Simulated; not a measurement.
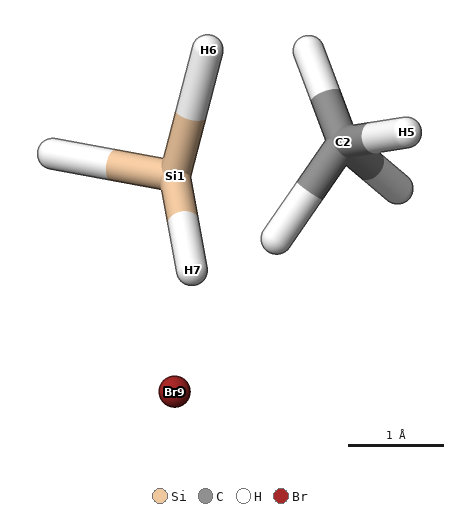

Fig. 1: The structure as given in the input (stick view, seen at a tilt; atoms are numbered from 1 in the order of the input). Bond lengths as drawn: C–H 1.10 to 1.24 Å and H–Si 1.48 to 1.51 Å.

# Molecular dynamics of CH7BrSi (part 1 of 2)

The run: molecular dynamics of CH7BrSi. Method and program: RKS PBE0-D4/def2-SVP.

It belongs to a series of runs on one base structure; here: dynamics from the highest image of the converged band. Figures and captions count atoms from 1; the log counts them from 0 in places.

Input file:
```yaml
crystal:
  periodic: [false, false, false]
  atoms:
    - { symbol: Si, position_ang: [-0.282488, 0.167905, 0.064182] }
    - { symbol: C, position_ang: [0.027369, -0.058216, 2.194631] }
    - { symbol: H, position_ang: [-0.567509, -0.121045, 3.124654] }
    - { symbol: H, position_ang: [0.575933, -1.002237, 2.088951] }
    - { symbol: H, position_ang: [0.686566, 0.814749, 2.274221] }
    - { symbol: H, position_ang: [1.219737, 0.080886, -0.005903] }
    - { symbol: H, position_ang: [-0.600863, 1.548093, -0.368971] }
    - { symbol: H, position_ang: [-0.762428, -1.049143, -0.628772] }
    - { symbol: Br, position_ang: [-2.888891, 0.235999, 0.94319] }
    - { symbol: H, position_ang: [-1.094326, 0.06411, 1.687218] }
basis:
  gaussian: { orbitals: def2-SVP }
hamiltonian:
  xc: pbe0
  dispersion: d4
md:
  timestep: 0.5
  n_steps: 81
  ensemble: nve
  temperature: 100.0
  initial_velocities: maxwell_boltzmann
  seed: 3435
```

Machine: 2 threads of Intel Xeon @ 2.50GHz (Skylake/Cascade Lake), 16 GiB of memory available, shared host.

Run as:
```bash
dft run input.yaml --threads 2 --pin off --max-ram 3072MiB --backend cpu --events-out ev --progress --plain --runs-dir out
```

The program's output:
```
Engine: dft, x86_64-unknown-linux-gnu
Functional definition: PBE0
  parameter a = 0.25
  parameter kappa = 0.804
  parameter beta = 0.06672455060314922
  exchange = (1 - a)*pbe_x(kappa = kappa, mu = beta*pi^2/3) + a*exact_x
  correlation = pbe_c(beta = beta)
1053 factors; integrals over basis functions are off by at most 4.8e-4 eV
mean field evaluation 1: about -79046.0217 eV, gradient 3.4e1 eV
mean field evaluation 2: about -79045.6331 eV, gradient 3.4e1 eV
mean field evaluation 4: about -79048.7190 eV, gradient 1.6e0 eV
mean field evaluation 8: about -79048.7293 eV, gradient 5.0e-2 eV
mean field -79048.72927490 eV, -2904.9872196995 hartree, gradient 2.7e-5 eV, S^2 0.000000; 0 other end points of the search recorded, 0 dependent functions left out
the calculation of the forces begins
reference -79048.72930103 eV, -2904.9872206598 hartree; 31, 31 occupied and 68, 68 virtual orbitals, 1053 factors
md step     0: t =     0.00 fs  T =   100.0 K  F+E_penalty+E_count = -79048.89310234 eV  E_kin = 0.103408 eV  conserved = -79048.78969434 eV  (25 SCF iters)
these checks for a lower state are left out or cut short: starts, cluster_reference, orbital_swaps, neighbouring_geometries, increment
1053 factors; integrals over basis functions are off by at most 4.8e-4 eV
mean field evaluation 16: about -79048.7202 eV, gradient 5.6e-1 eV
mean field -79048.72611901 eV, -2904.9871037227 hartree, gradient 2.6e-5 eV, S^2 0.000000; 0 other end points of the search recorded, 0 dependent functions left out
the calculation of the forces begins
reference -79048.72614517 eV, -2904.9871046838 hartree; 31, 31 occupied and 68, 68 virtual orbitals, 1053 factors
md step     1: t =     0.50 fs  T =    97.0 K  F+E_penalty+E_count = -79048.88989859 eV  E_kin = 0.100273 eV  conserved = -79048.78962554 eV  (22 SCF iters)
[... from here on the SCF iterations and repeated set-up lines of each step are left out, up to the last step ...]
md step     2: t =     1.00 fs  T =    88.6 K  F+E_penalty+E_count = -79048.88104443 eV  E_kin = 0.091573 eV  conserved = -79048.78947184 eV  (22 SCF iters)
md step     3: t =     1.50 fs  T =    77.0 K  F+E_penalty+E_count = -79048.86891210 eV  E_kin = 0.079631 eV  conserved = -79048.78928089 eV  (22 SCF iters)
md step     4: t =     2.00 fs  T =    65.2 K  F+E_penalty+E_count = -79048.85648652 eV  E_kin = 0.067384 eV  conserved = -79048.78910234 eV  (22 SCF iters)
md step     5: t =     2.50 fs  T =    55.7 K  F+E_penalty+E_count = -79048.84658004 eV  E_kin = 0.057604 eV  conserved = -79048.78897646 eV  (22 SCF iters)
md step     6: t =     3.00 fs  T =    50.5 K  F+E_penalty+E_count = -79048.84118154 eV  E_kin = 0.052252 eV  conserved = -79048.78892909 eV  (22 SCF iters)
md step     7: t =     3.50 fs  T =    50.4 K  F+E_penalty+E_count = -79048.84103816 eV  E_kin = 0.052069 eV  conserved = -79048.78896869 eV  (22 SCF iters)
md step     8: t =     4.00 fs  T =    54.6 K  F+E_penalty+E_count = -79048.84552363 eV  E_kin = 0.056439 eV  conserved = -79048.78908447 eV  (22 SCF iters)
md step     9: t =     4.50 fs  T =    61.5 K  F+E_penalty+E_count = -79048.85281770 eV  E_kin = 0.063571 eV  conserved = -79048.78924681 eV  (22 SCF iters)
md step    10: t =     5.00 fs  T =    68.6 K  F+E_penalty+E_count = -79048.86038618 eV  E_kin = 0.070975 eV  conserved = -79048.78941125 eV  (23 SCF iters)
md step    11: t =     5.50 fs  T =    73.7 K  F+E_penalty+E_count = -79048.86569447 eV  E_kin = 0.076168 eV  conserved = -79048.78952639 eV  (23 SCF iters)
md step    12: t =     6.00 fs  T =    74.9 K  F+E_penalty+E_count = -79048.86700832 eV  E_kin = 0.077458 eV  conserved = -79048.78954999 eV  (23 SCF iters)
md step    13: t =     6.50 fs  T =    72.1 K  F+E_penalty+E_count = -79048.86403790 eV  E_kin = 0.074571 eV  conserved = -79048.78946710 eV  (23 SCF iters)
md step    14: t =     7.00 fs  T =    66.6 K  F+E_penalty+E_count = -79048.85814473 eV  E_kin = 0.068841 eV  conserved = -79048.78930341 eV  (23 SCF iters)
md step    15: t =     7.50 fs  T =    60.7 K  F+E_penalty+E_count = -79048.85191747 eV  E_kin = 0.062794 eV  conserved = -79048.78912312 eV  (23 SCF iters)
md step    16: t =     8.00 fs  T =    57.2 K  F+E_penalty+E_count = -79048.84817350 eV  E_kin = 0.059169 eV  conserved = -79048.78900408 eV  (23 SCF iters)
md step    17: t =     8.50 fs  T =    57.8 K  F+E_penalty+E_count = -79048.84877401 eV  E_kin = 0.059777 eV  conserved = -79048.78899749 eV  (23 SCF iters)
md step    18: t =     9.00 fs  T =    62.6 K  F+E_penalty+E_count = -79048.85383437 eV  E_kin = 0.064732 eV  conserved = -79048.78910259 eV  (23 SCF iters)
md step    19: t =     9.50 fs  T =    70.1 K  F+E_penalty+E_count = -79048.86173949 eV  E_kin = 0.072473 eV  conserved = -79048.78926625 eV  (23 SCF iters)
md step    20: t =    10.00 fs  T =    77.9 K  F+E_penalty+E_count = -79048.86994730 eV  E_kin = 0.080533 eV  conserved = -79048.78941401 eV  (24 SCF iters)
md step    21: t =    10.50 fs  T =    83.8 K  F+E_penalty+E_count = -79048.87612601 eV  E_kin = 0.086638 eV  conserved = -79048.78948774 eV  (25 SCF iters)
md step    22: t =    11.00 fs  T =    86.6 K  F+E_penalty+E_count = -79048.87906165 eV  E_kin = 0.089594 eV  conserved = -79048.78946757 eV  (23 SCF iters)
md step    23: t =    11.50 fs  T =    86.7 K  F+E_penalty+E_count = -79048.87899099 eV  E_kin = 0.089619 eV  conserved = -79048.78937159 eV  (23 SCF iters)
md step    24: t =    12.00 fs  T =    85.2 K  F+E_penalty+E_count = -79048.87734950 eV  E_kin = 0.088109 eV  conserved = -79048.78924022 eV  (24 SCF iters)
md step    25: t =    12.50 fs  T =    84.2 K  F+E_penalty+E_count = -79048.87615570 eV  E_kin = 0.087037 eV  conserved = -79048.78911830 eV  (22 SCF iters)
md step    26: t =    13.00 fs  T =    85.4 K  F+E_penalty+E_count = -79048.87730836 eV  E_kin = 0.088266 eV  conserved = -79048.78904196 eV  (22 SCF iters)
md step    27: t =    13.50 fs  T =    89.9 K  F+E_penalty+E_count = -79048.88200904 eV  E_kin = 0.092977 eV  conserved = -79048.78903170 eV  (22 SCF iters)
md step    28: t =    14.00 fs  T =    98.0 K  F+E_penalty+E_count = -79048.89042569 eV  E_kin = 0.101335 eV  conserved = -79048.78909098 eV  (22 SCF iters)
md step    29: t =    14.50 fs  T =   108.7 K  F+E_penalty+E_count = -79048.90163141 eV  E_kin = 0.112424 eV  conserved = -79048.78920707 eV  (22 SCF iters)
md step    30: t =    15.00 fs  T =   120.4 K  F+E_penalty+E_count = -79048.91380606 eV  E_kin = 0.124453 eV  conserved = -79048.78935301 eV  (22 SCF iters)
md step    31: t =    15.50 fs  T =   130.7 K  F+E_penalty+E_count = -79048.92466578 eV  E_kin = 0.135173 eV  conserved = -79048.78949298 eV  (24 SCF iters)
md step    32: t =    16.00 fs  T =   137.8 K  F+E_penalty+E_count = -79048.93205171 eV  E_kin = 0.142466 eV  conserved = -79048.78958525 eV  (24 SCF iters)
md step    33: t =    16.50 fs  T =   140.2 K  F+E_penalty+E_count = -79048.93458706 eV  E_kin = 0.144994 eV  conserved = -79048.78959338 eV  (23 SCF iters)
md step    34: t =    17.00 fs  T =   138.0 K  F+E_penalty+E_count = -79048.93223849 eV  E_kin = 0.142739 eV  conserved = -79048.78949950 eV  (23 SCF iters)
md step    35: t =    17.50 fs  T =   132.7 K  F+E_penalty+E_count = -79048.92657137 eV  E_kin = 0.137253 eV  conserved = -79048.78931792 eV  (24 SCF iters)
md step    36: t =    18.00 fs  T =   127.1 K  F+E_penalty+E_count = -79048.92049617 eV  E_kin = 0.131396 eV  conserved = -79048.78910038 eV  (22 SCF iters)
md step    37: t =    18.50 fs  T =   124.3 K  F+E_penalty+E_count = -79048.91744213 eV  E_kin = 0.128518 eV  conserved = -79048.78892415 eV  (22 SCF iters)
md step    38: t =    19.00 fs  T =   127.0 K  F+E_penalty+E_count = -79048.92016486 eV  E_kin = 0.131306 eV  conserved = -79048.78885929 eV  (23 SCF iters)
md step    39: t =    19.50 fs  T =   136.1 K  F+E_penalty+E_count = -79048.92967669 eV  E_kin = 0.140743 eV  conserved = -79048.78893319 eV  (22 SCF iters)
md step    40: t =    20.00 fs  T =   150.6 K  F+E_penalty+E_count = -79048.94483264 eV  E_kin = 0.155718 eV  conserved = -79048.78911455 eV  (24 SCF iters)
md step    41: t =    20.50 fs  T =   167.8 K  F+E_penalty+E_count = -79048.96280840 eV  E_kin = 0.173479 eV  conserved = -79048.78932978 eV  (24 SCF iters)
md step    42: t =    21.00 fs  T =   184.4 K  F+E_penalty+E_count = -79048.98022292 eV  E_kin = 0.190722 eV  conserved = -79048.78950109 eV  (23 SCF iters)
md step    43: t =    21.50 fs  T =   198.0 K  F+E_penalty+E_count = -79048.99434211 eV  E_kin = 0.204762 eV  conserved = -79048.78957985 eV  (25 SCF iters)
md step    44: t =    22.00 fs  T =   207.2 K  F+E_penalty+E_count = -79049.00385648 eV  E_kin = 0.214299 eV  conserved = -79048.78955791 eV  (24 SCF iters)
md step    45: t =    22.50 fs  T =   212.3 K  F+E_penalty+E_count = -79049.00904342 eV  E_kin = 0.219585 eV  conserved = -79048.78945834 eV  (23 SCF iters)
md step    46: t =    23.00 fs  T =   214.8 K  F+E_penalty+E_count = -79049.01143475 eV  E_kin = 0.222116 eV  conserved = -79048.78931871 eV  (24 SCF iters)
md step    47: t =    23.50 fs  T =   216.7 K  F+E_penalty+E_count = -79049.01324089 eV  E_kin = 0.224066 eV  conserved = -79048.78917506 eV  (22 SCF iters)
md step    48: t =    24.00 fs  T =   220.2 K  F+E_penalty+E_count = -79049.01675962 eV  E_kin = 0.227701 eV  conserved = -79048.78905880 eV  (23 SCF iters)
md step    49: t =    24.50 fs  T =   227.1 K  F+E_penalty+E_count = -79049.02387299 eV  E_kin = 0.234882 eV  conserved = -79048.78899073 eV  (24 SCF iters)
md step    50: t =    25.00 fs  T =   238.6 K  F+E_penalty+E_count = -79049.03568687 eV  E_kin = 0.246702 eV  conserved = -79048.78898479 eV  (24 SCF iters)
md step    51: t =    25.50 fs  T =   254.6 K  F+E_penalty+E_count = -79049.05231123 eV  E_kin = 0.263267 eV  conserved = -79048.78904392 eV  (24 SCF iters)
md step    52: t =    26.00 fs  T =   274.3 K  F+E_penalty+E_count = -79049.07282390 eV  E_kin = 0.283667 eV  conserved = -79048.78915700 eV  (24 SCF iters)
md step    53: t =    26.50 fs  T =   296.1 K  F+E_penalty+E_count = -79049.09546643 eV  E_kin = 0.306171 eV  conserved = -79048.78929559 eV  (24 SCF iters)
md step    54: t =    27.00 fs  T =   317.9 K  F+E_penalty+E_count = -79049.11810300 eV  E_kin = 0.328686 eV  conserved = -79048.78941749 eV  (24 SCF iters)
md step    55: t =    27.50 fs  T =   337.9 K  F+E_penalty+E_count = -79049.13888014 eV  E_kin = 0.349400 eV  conserved = -79048.78948010 eV  (24 SCF iters)
md step    56: t =    28.00 fs  T =   355.3 K  F+E_penalty+E_count = -79049.15689067 eV  E_kin = 0.367434 eV  conserved = -79048.78945648 eV  (24 SCF iters)
md step    57: t =    28.50 fs  T =   370.6 K  F+E_penalty+E_count = -79049.17256592 eV  E_kin = 0.383213 eV  conserved = -79048.78935296 eV  (24 SCF iters)
md step    58: t =    29.00 fs  T =   385.2 K  F+E_penalty+E_count = -79049.18754847 eV  E_kin = 0.398335 eV  conserved = -79048.78921361 eV  (23 SCF iters)
md step    59: t =    29.50 fs  T =   401.2 K  F+E_penalty+E_count = -79049.20400788 eV  E_kin = 0.414906 eV  conserved = -79048.78910147 eV  (24 SCF iters)
md step    60: t =    30.00 fs  T =   420.3 K  F+E_penalty+E_count = -79049.22367728 eV  E_kin = 0.434611 eV  conserved = -79048.78906591 eV  (24 SCF iters)
md step    61: t =    30.50 fs  T =   442.9 K  F+E_penalty+E_count = -79049.24709760 eV  E_kin = 0.457980 eV  conserved = -79048.78911764 eV  (24 SCF iters)
md step    62: t =    31.00 fs  T =   468.3 K  F+E_penalty+E_count = -79049.27346593 eV  E_kin = 0.484244 eV  conserved = -79048.78922206 eV  (22 SCF iters, 3 dispersion substeps)
md step    63: t =    31.50 fs  T =   495.0 K  F+E_penalty+E_count = -79049.30114570 eV  E_kin = 0.511821 eV  conserved = -79048.78932478 eV  (24 SCF iters, 3 dispersion substeps)
md step    64: t =    32.00 fs  T =   521.3 K  F+E_penalty+E_count = -79049.32849366 eV  E_kin = 0.539112 eV  conserved = -79048.78938155 eV  (23 SCF iters, 3 dispersion substeps)
md step    65: t =    32.50 fs  T =   546.5 K  F+E_penalty+E_count = -79049.35454920 eV  E_kin = 0.565172 eV  conserved = -79048.78937707 eV  (25 SCF iters, 3 dispersion substeps)
md step    66: t =    33.00 fs  T =   570.5 K  F+E_penalty+E_count = -79049.37930078 eV  E_kin = 0.589978 eV  conserved = -79048.78932305 eV  (24 SCF iters, 3 dispersion substeps)
md step    67: t =    33.50 fs  T =   594.0 K  F+E_penalty+E_count = -79049.40353382 eV  E_kin = 0.614288 eV  conserved = -79048.78924544 eV  (24 SCF iters, 3 dispersion substeps)
md step    68: t =    34.00 fs  T =   618.2 K  F+E_penalty+E_count = -79049.42844584 eV  E_kin = 0.639276 eV  conserved = -79048.78916999 eV  (24 SCF iters, 3 dispersion substeps)
md step    69: t =    34.50 fs  T =   644.2 K  F+E_penalty+E_count = -79049.45524183 eV  E_kin = 0.666126 eV  conserved = -79048.78911534 eV  (25 SCF iters, 3 dispersion substeps)
md step    70: t =    35.00 fs  T =   672.8 K  F+E_penalty+E_count = -79049.48483380 eV  E_kin = 0.695744 eV  conserved = -79048.78909015 eV  (25 SCF iters, 3 dispersion substeps)
md step    71: t =    35.50 fs  T =   704.6 K  F+E_penalty+E_count = -79049.51767855 eV  E_kin = 0.728581 eV  conserved = -79048.78909784 eV  (24 SCF iters, 3 dispersion substeps)
md step    72: t =    36.00 fs  T =   739.4 K  F+E_penalty+E_count = -79049.55370976 eV  E_kin = 0.764571 eV  conserved = -79048.78913855 eV  (24 SCF iters, 3 dispersion substeps)
md step    73: t =    36.50 fs  T =   776.6 K  F+E_penalty+E_count = -79049.59232652 eV  E_kin = 0.803116 eV  conserved = -79048.78921050 eV  (25 SCF iters, 3 dispersion substeps)
md step    74: t =    37.00 fs  T =   815.3 K  F+E_penalty+E_count = -79049.63243304 eV  E_kin = 0.843128 eV  conserved = -79048.78930485 eV  (24 SCF iters, 3 dispersion substeps)
md step    75: t =    37.50 fs  T =   854.1 K  F+E_penalty+E_count = -79049.67259216 eV  E_kin = 0.883191 eV  conserved = -79048.78940149 eV  (24 SCF iters, 3 dispersion substeps)
md step    76: t =    38.00 fs  T =   891.5 K  F+E_penalty+E_count = -79049.71135924 eV  E_kin = 0.921892 eV  conserved = -79048.78946763 eV  (24 SCF iters, 3 dispersion substeps)
md step    77: t =    38.50 fs  T =   926.7 K  F+E_penalty+E_count = -79049.74779280 eV  E_kin = 0.958324 eV  conserved = -79048.78946911 eV  (25 SCF iters, 3 dispersion substeps)
md step    78: t =    39.00 fs  T =   959.9 K  F+E_penalty+E_count = -79049.78197422 eV  E_kin = 0.992587 eV  conserved = -79048.78938730 eV  (25 SCF iters, 3 dispersion substeps)
md step    79: t =    39.50 fs  T =   992.2 K  F+E_penalty+E_count = -79049.81525584 eV  E_kin = 1.026016 eV  conserved = -79048.78923991 eV  (24 SCF iters, 3 dispersion substeps)
```
